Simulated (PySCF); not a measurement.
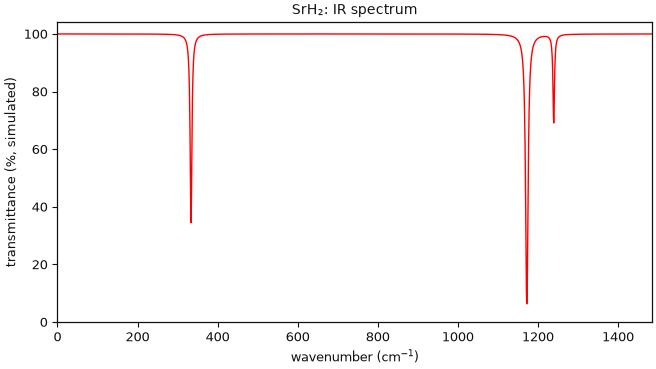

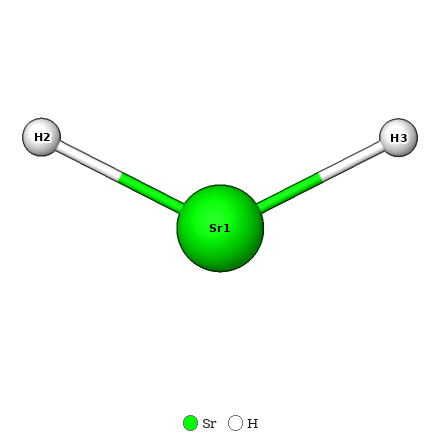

Infrared spectrum of SrH₂, singlet (point group C2v). Unscaled harmonic wavenumbers and double-harmonic intensities, PBE0/x2c-TZVP (sfX2C-1e) in PySCF 2.14.0, isolated molecule. The structure is the lowest of the points that a search from linear and bent starts found. Lorentzian lines of 4 cm⁻¹ full width. Close modes add up in the curve.

List the modes.

Answer.
| cm⁻¹ | km/mol | symmetry |
| --- | --- | --- |
| 333.6 | 358.2 | a1 |
| 1172.2 | 952.5 | b2 |
| 1239.4 | 123.3 | a1 |

Time and hardware: one of the runs behind this, made with PySCF (3 atoms in its input), took 22 s of wall time on 2 threads of Arm Neoverse N1. The host was shared with other jobs.
